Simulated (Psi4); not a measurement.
# Geometry relaxation, with input and output: SiH$_{2}$ (part 1 of 3)

System: SiH$_{2}$, SMILES [SiH2].
Method: B97-3c/def2-mTZVP, RKS (Psi4 1.11).

The atoms were displaced at random from an optimised geometry.

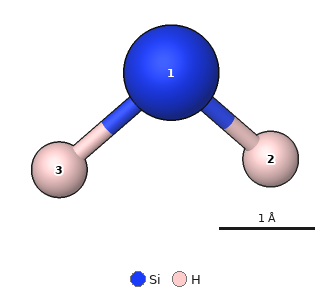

Figure 1. The structure as given in the input (ball-and-stick view, seen at a tilt; atoms are numbered from 1 in the order of the input). Bond lengths as drawn: H–Si 1.55 to 1.62 Å.

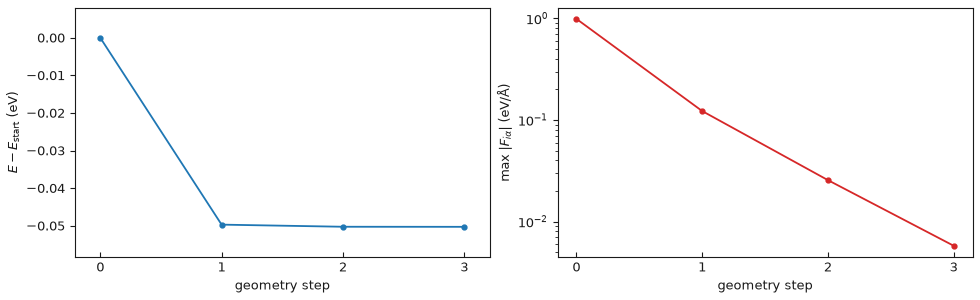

Figure 2. Progress of the relaxation, step by step (steps are counted from 0).

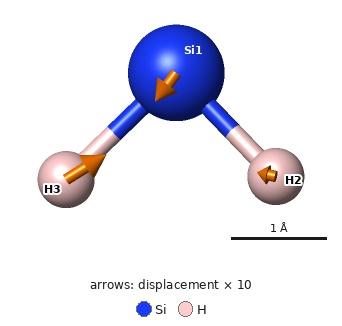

Figure 3. The starting structure with the displacements as orange arrows, magnified 10 times (ball-and-stick view, seen at a tilt). The two geometries are laid on each other by the best rigid fit. H3 moves most after the best rigid fit: 0.050 Å. Largest moves by element: H 0.050 Å, Si 0.038 Å. Among the contacts that change: Si1–H3 1.615 → 1.528 Å, Si1–H2 1.552 → 1.528 Å. The energy falls by 0.050 eV in 3 geometry steps. Largest force component: 0.99 eV/Å at the start, 0.0058 eV/Å at the end. (Atoms are counted from 1 in the order of the input.)

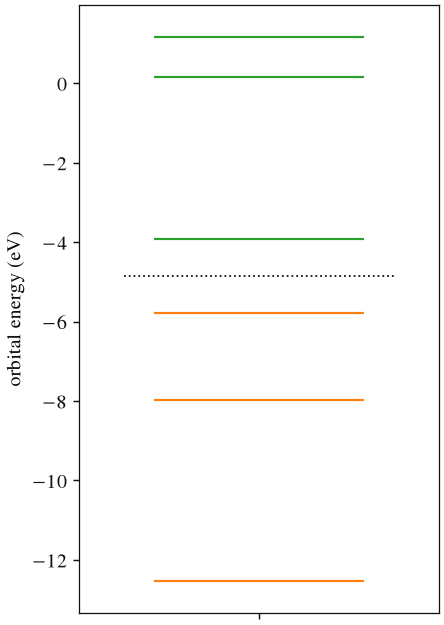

Figure 4. Orbital energies near the frontier; the dotted line parts filled from empty levels, and levels within 0.02 eV of each other stand side by side. Highest filled −5.78 eV, lowest empty −3.92 eV, 1.86 eV apart.

The input and output of the run follow.

**Input (job.dat)**
```
memory 1.6 GB

molecule {
  0 1
  Si    -0.482198     0.463738    -0.216344
  H      0.879122     0.563941     0.521494
  H     -0.337006    -1.143521    -0.282482
  units angstrom
  symmetry c1
}


energy_value, wavefunction = opt("b97-3c", return_wfn=True)
print_variables()
```

Command:
```bash
psi4 -n 1 job.dat job.out
```

**What the program printed**
```
Psi4 1.11 release

gradient() will perform analytic gradient computation.

   => Loading Basis Set <=

    Name: DEF2-MTZVP
    Role: ORBITAL
    Keyword: BASIS

   => B973C: Empirical Dispersion <=

        s6 =       1.000000
        s8 =       1.500000
        a1 =       0.370000
        a2 =       4.100000
        s9 =       1.000000

         ---------------------------------------------------------
                                   SCF
                              RKS Reference
                        1 Threads,   1525 MiB Core
         ---------------------------------------------------------

  ==> Geometry <==

    Molecular point group: c1
    Full point group: Cs

    Geometry (in Angstrom), charge = 0, multiplicity = 1:

       Center              X                  Y                   Z               Mass
    ------------   -----------------  -----------------  -----------------  -----------------
         SI          -0.055282104730     0.050798269444    -0.000000000000    27.976926534650
         H            1.493115300728     0.151312808805     0.000000000000     1.007825032230
         H            0.041499670379    -1.561457830869     0.000000000000     1.007825032230

  Running in c1 symmetry.

  Rotational constants: A =      7.31155  B =      6.53154  C =      3.44979 [cm^-1]
  Rotational constants: A = 219194.89100  B = 195810.69658  C = 103421.99136 [MHz]
  Nuclear repulsion =    9.597103946100537

  Charge       = 0
  Multiplicity = 1
  Electrons    = 16
  Nalpha       = 8
  Nbeta        = 8

  ==> Algorithm <==

  SCF Algorithm Type is DF.
  DIIS enabled.
  MOM disabled.
  Fractional occupation disabled.
  Guess Type is SAD.
  Energy threshold   = 1.00e-08
  Density threshold  = 1.00e-08
  Integral threshold = 1.00e-12

  ==> Primary Basis <==

  Basis Set: DEF2-MTZVP
    Blend: DEF2-MTZVP
    Number of shells: 16
    Number of basis functions: 28
    Number of Cartesian functions: 29
    Spherical Harmonics?: true
    Max angular momentum: 2

  ==> DFT Potential <==

   => LibXC <=

    Version 7.1.2

   => Composite Functional: B973C <=

    Deriv               =              1
    GGA                 =           TRUE
    Meta                =          FALSE

    Exchange Hybrid     =          FALSE
    MP2 Hybrid          =          FALSE

   => Exchange-Correlation Functionals <=

   => LibXC Density Thresholds  <==

    XC_GGA_XC_B97_3C:  1.00E-14

   => Molecular Quadrature <=

    Radial Scheme          =       TREUTLER
    Pruning Scheme         =           NONE
    Nuclear Scheme         =       TREUTLER

    Blocking Scheme        =         OCTREE
    BS radius alpha        =              1
    Pruning alpha          =              1
    Radial Points          =             75
    Spherical Points       =            302
    Total Points           =          65567
    Total Blocks           =            549
    Max Points             =            256
    Max Functions          =             28
    Weights Tolerance      =       1.00E-15

   => Loading Basis Set <=

    Name: (DEF2-MTZVP AUX)
    Role: JKFIT
    Keyword: DF_BASIS_SCF

  ==> Integral Setup <==

  DFHelper Memory: AOs need 0.001 GiB; user supplied 1.068 GiB.
  SCF_SUBTYPE=INCORE selected. In-core MEM_DF algorithm will be used.
  Using in-core AOs.

  ==> MemDFJK: Density-Fitted J/K Matrices <==

    J tasked:                   Yes
    K tasked:                    No
    wK tasked:                   No
    Memory [MiB]:              1093
    Algorithm:                 Core
    Schwarz Cutoff:           1E-12
    Mask sparsity (%):       0.0000
    Fitting Condition:        1E-10

   => Auxiliary Basis Set <=

  Basis Set: (DEF2-MTZVP AUX)
    Blend: DEF2-UNIVERSAL-JKFIT
    Number of shells: 50
    Number of basis functions: 164
    Number of Cartesian functions: 195
    Spherical Harmonics?: true
    Max angular momentum: 4

  Cached 100.0% of DFT collocation blocks in 0.050 [GiB].

  Minimum eigenvalue in the overlap matrix is 1.9802274050E-02.
  Reciprocal condition number of the overlap matrix is 4.7407101790E-03.
    Using symmetric orthogonalization.

  ==> Pre-Iterations <==

  SCF Guess: Superposition of Atomic Densities via on-the-fly atomic UHF (no occupation information).

   -------------------------
    Irrep   Nso     Nmo
   -------------------------
     A         28      28
   -------------------------
    Total      28      28
   -------------------------

  ==> Iterations <==

                           Total Energy        Delta E     RMS |[F,P]|

   @DF-RKS iter SAD:  -290.18844135959750   -2.90188e+02   0.00000e+00
   @DF-RKS iter   1:  -290.50365477186369   -3.15213e-01   8.56765e-03 DIIS/ADIIS
   @DF-RKS iter   2:  -290.52887394607615   -2.52192e-02   4.66620e-03 DIIS/ADIIS
   @DF-RKS iter   3:  -290.53807167499150   -9.19773e-03   3.29790e-04 DIIS/ADIIS
   @DF-RKS iter   4:  -290.53811410095625   -4.24260e-05   9.84813e-05 DIIS
   @DF-RKS iter   5:  -290.53812197301414   -7.87206e-06   1.85373e-05 DIIS
   @DF-RKS iter   6:  -290.53812225478413   -2.81770e-07   1.42209e-06 DIIS
   @DF-RKS iter   7:  -290.53812225618447   -1.40034e-09   7.73921e-07 DIIS
   @DF-RKS iter   8:  -290.53812225671061   -5.26143e-10   6.79667e-08 DIIS
   @DF-RKS iter   9:  -290.53812225671442   -3.80851e-12   7.60679e-09 DIIS
  Energy and wave function converged.

  ==> Post-Iterations <==

   Electrons on quadrature grid:
      Ntotal   =   15.9999999873 ; deviation = -1.267e-08

    Orbital Energies [Eh]
    ---------------------

    Doubly Occupied:

       1A    -65.432931     2A     -5.122511     3A     -3.544862
       4A     -3.533867     5A     -3.530699     6A     -0.454557
       7A     -0.287044     8A     -0.216150

    Virtual:

       9A     -0.145839    10A     -0.002593    11A      0.033937
      12A      0.154577    13A      0.158224    14A      0.177656
      15A      0.215532    16A      0.325688    17A      0.376990
      18A      0.599242    19A      0.604364    20A      0.606473
      21A      0.709659    22A      0.796045    23A      1.201805
      24A      1.232741    25A      1.238892    26A      2.266516
      27A      2.322241    28A      9.049364

    Final Occupation by Irrep:
              A
    DOCC [     8 ]
    NA   [     8 ]
    NB   [     8 ]

  @DF-RKS Final Energy:  -290.53812225671442

   => Energetics <=

    Nuclear Repulsion Energy =              9.5971039461005372
    One-Electron Energy =                -421.0795749363581990
    Two-Electron Energy =                 142.4243074268929092
    DFT Exchange-Correlation Energy =     -21.4750715076129417
    Empirical Dispersion Energy =          -0.0048871857368053
    VV10 Nonlocal Energy =                  0.0000000000000000
    Total Energy =                       -290.5381222567144164

Computation Completed

Properties will be evaluated at   0.000000,   0.000000,   0.000000 [a0]

Properties computed using the SCF density matrix

 Multipole Moments:

 ------------------------------------------------------------------------------------
     Multipole            Electronic (a.u.)      Nuclear  (a.u.)        Total (a.u.)
 ------------------------------------------------------------------------------------

 L = 1.  Multiply by 2.5417464519 to convert [e a0] to [Debye]
 Dipole X            :         -1.3934294            1.4374495            0.0440200
 Dipole Y            :          1.3461652           -1.3208605            0.0253047
 Dipole Z            :          0.0000000            0.0000000            0.0000000
 Magnitude           :                                                    0.0507749

 ------------------------------------------------------------------------------------

	total time  =          2 seconds =       0.03 minutes

         ------------------------------------------------------------
                                   SCF GRAD
         ------------------------------------------------------------

  ==> Geometry <==

    Molecular point group: c1
    Full point group: Cs

    Geometry (in Angstrom), charge = 0, multiplicity = 1:

       Center              X                  Y                   Z               Mass
    ------------   -----------------  -----------------  -----------------  -----------------
         SI          -0.055282104730     0.050798269444    -0.000000000000    27.976926534650
         H            1.493115300728     0.151312808805     0.000000000000     1.007825032230
         H            0.041499670379    -1.561457830869     0.000000000000     1.007825032230

  Nuclear repulsion =    9.597103946100537

  ==> Basis Set <==

  Basis Set: DEF2-MTZVP
    Blend: DEF2-MTZVP
    Number of shells: 16
    Number of basis functions: 28
    Number of Cartesian functions: 29
    Spherical Harmonics?: true
    Max angular momentum: 2

  ==> DFJKGrad: Density-Fitted SCF Gradients <==

    Gradient:                    1
    J tasked:                  Yes
    K tasked:                   No
    wK tasked:                  No
    Integrals threads:           1
    Memory [MiB]:             1144
    Schwarz Cutoff:          1E-12
    Fitting Condition:       1E-10

   => Auxiliary Basis Set <=

  Basis Set: (DEF2-MTZVP AUX)
    Blend: DEF2-UNIVERSAL-JKFIT
    Number of shells: 50
    Number of basis functions: 164
    Number of Cartesian functions: 195
    Spherical Harmonics?: true
    Max angular momentum: 4

   => Molecular Quadrature <=

    Radial Scheme          =       TREUTLER
    Pruning Scheme         =           NONE
    Nuclear Scheme         =       TREUTLER

    Blocking Scheme        =         OCTREE
    BS radius alpha        =              1
    Pruning alpha          =              1
    Radial Points          =             75
    Spherical Points       =            302
    Total Points           =          65567
    Total Blocks           =            549
    Max Points             =            256
    Max Functions          =             28
    Weights Tolerance      =       1.00E-15

  -Total Gradient:
     Atom            X                  Y                   Z
    ------   -----------------  -----------------  -----------------
       1       -0.007606527301     0.019341647461    -0.000000000000
       2        0.006054110773    -0.000025844156    -0.000000000000
       3        0.001565094490    -0.019293370625    -0.000000000000

	total time  =          0 seconds =       0.00 minutes

    			-----------------------------------------

    			 OPTKING 3.0: for geometry optimizations

    			        with contributions from

    			-----------------------------------------

	                            ===> Fragment 1 <==

	 Z (Atomic Numbers)          Masses                          Geom
	      14.000000            27.976927         -0.10446804  0.09599482 -0.00000000
	       1.000000             1.007825          2.82157899  0.28593977  0.00000000
	       1.000000             1.007825          0.07842301 -2.95072766  0.00000000

	 - Coordinate -           - BOHR/RAD -       - ANG/DEG -
	 R(1,2)           =         2.932206           1.551656
	 R(1,3)           =         3.052207           1.615158
	 B(2,1,3)         =         1.575664          90.278882

	        --- Internal Coordinate Step in ANG or DEG, aJ/ANG or AJ/DEG ---
	-------------------------------------------------------------------------------
	           Coordinate      Previous         Force          Change          New
	           ----------      --------        ------          ------        ------
	               R(1,2)       1.55166       -0.04971       -0.02115       1.53051
	               R(1,3)       1.61516       -0.15951       -0.07893       1.53623
	             B(2,1,3)      90.27888        0.00009        0.43428      90.71317
	-------------------------------------------------------------------------------

	                                 ==> Convergence Check <==

	Measures of convergence in internal coordinates in au.

	Criteria marked as inactive (o), active & met (*), and active & unmet ( ).
```

Time and hardware: the Psi4 run behind this (3 atoms in its input) needed 6.6 s (wall time) on one thread of Intel Xeon 6975P-C (Granite Rapids). The host was shared with other jobs.
